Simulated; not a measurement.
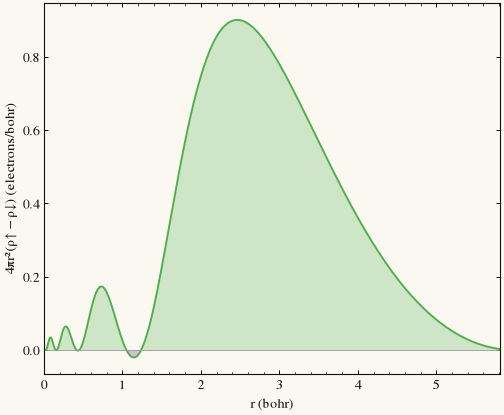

The neutral thorium atom; electrons: [Rn] 6d2 7s2 (high spin). It sits in a hard spherical wall of radius 6 bohr. Computed with the in-house radial solver: scalar-relativistic Kohn-Sham, LDA (Slater exchange, Perdew-Wang correlation), spin-polarised, spherical densities, finite nucleus.

The plot shows the radial spin density.

### Read the plot.

The curve integrates to 2 unpaired electrons, held by 6d (+2). Its largest value, 0.901 electrons/bohr, lies near r = 2.5 bohr. Regions of the opposite sign hold 0.0026 electrons in all, from the polarisation of filled shells.

The run behind this took 0.34 s on one thread (processor not recorded).
